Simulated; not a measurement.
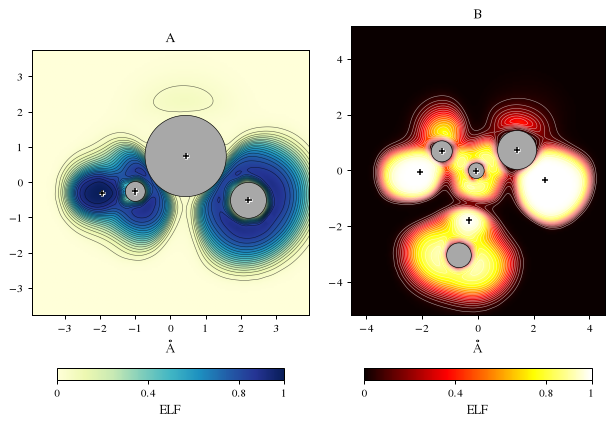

The electron localisation function of 2 systems, each on a plane through atoms (crosses mark nuclei in the plane; grey discs cover the cores).

The calculation used RKS PBE0-D4/def2-TZVPP.

System 1: CH₅ClOSi···HCl, the plane of atoms Si1, O7 and C8. The product side of a reaction path; geometry: PBE0-D4/def2-TZVP.

```xyz
11

Si   -1.1767   -0.2820   -0.9281
Cl    3.1402   -0.2732   -1.0434
H    -0.7547   -0.7004   -2.2760
H    -2.0895   -1.2362   -0.2598
Cl   -2.1700    1.5055   -1.0464
H     1.8822   -0.2110   -0.7182
O     0.2027   -0.1146   -0.0561
C     0.2274    0.2574    1.3154
H    -0.4236   -0.3935    1.9063
H    -0.0905    1.2956    1.4363
H     1.2526    0.1521    1.6701
```

System 2: Cl₃HOTi···H₂, the plane of atoms O2, Ti1 and Cl5. The reactant side of a reaction path; geometry: PBE0-D4/def2-TZVP.

| atom | x (Å) | y (Å) | z (Å) |
| --- | --- | --- | --- |
| Ti | -0.9204 | -0.0731 | -0.3943 |
| O | -0.3842 | -0.6322 | 1.1696 |
| Cl | 0.3467 | -0.9296 | -1.9491 |
| Cl | -2.9625 | -0.7585 | -0.7189 |
| Cl | -0.8425 | 2.1043 | -0.4597 |
| H | 2.4590 | 1.0194 | 0.5939 |
| H | 2.6473 | 0.6398 | -0.0206 |
| H | -0.3432 | -1.3700 | 1.7792 |

Question: Match each panel to its system.

Answer: Panel A is system 2, Cl₃HOTi···H₂: the plane holds Ti, O, Cl and H. Ti–O (1.75 Å): the ELF peaks at about 0.80 in the valence shell of O, 0.5 Å from its nucleus, and drops to about 0.25 between the two atoms. Panel B is system 1, CH₅ClOSi···HCl: the plane holds Si, H, O and C. O7···H6 (1.81 Å): the ELF dips to about 0.15 between them.

Of two timed runs behind this (PBE0-D4/def2-TZVPP; inputs of 8 to 11 atoms), the shorter took 2.3 s of wall time and the longer 2.8 s, on 8 threads of Arm Neoverse V2. Launch command: `dft run in.yaml --threads 8 --pin off --events-out ev --progress --plain --max-ram 19148MiB`. The hosts were shared, so the times are rough. The program was a development build.
